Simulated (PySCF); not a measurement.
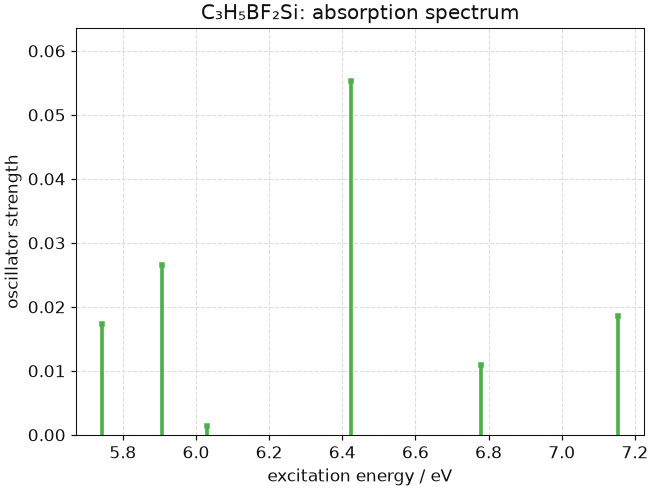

Computed absorption of C₃H₅BF₂Si, SMILES CC#C[SiH2]B(F)F. Vertical TDDFT excitations, CAM-B3LYP/def2-SVPD (IEF-PCM acetone) in PySCF 2.14.0, at a PBE0-D3(BJ)/def2-SVP geometry (no frequency check). The lowest 6 singlet states are shown.

### Does any vertical transition fall in the visible?

No singlet lies below 3.1 eV (beyond 400 nm), so at this level no vertical transition falls in the visible.

### List the transitions behind the spectrum.

| state | E (eV) | λ (nm) | f | main character |
| --- | --- | --- | --- | --- |
| S1 | 5.74 | 216 | 0.017 | HOMO → LUMO (46 %) |
| S2 | 5.91 | 210 | 0.026 | HOMO → LUMO (28 %) |
| S3 | 6.03 | 206 | 0.001 | HOMO → LUMO+2 (63 %) |
| S4 | 6.42 | 193 | 0.055 | HOMO → LUMO+3 (27 %) |
| S5 | 6.78 | 183 | 0.011 | HOMO−1 → LUMO+3 (46 %) |
| S6 | 7.15 | 173 | 0.019 | HOMO → LUMO+1 (62 %) |

Note: one conformer of a flexible molecule; core orbitals are frozen in the response.

Cost: the TDDFT CAM-B3LYP/def2-SVPD run behind this (12 atoms in its input) took 29 s (wall time) on one thread of Arm Neoverse V2, with a peak memory of 0.92 GiB. The host was shared with other jobs.
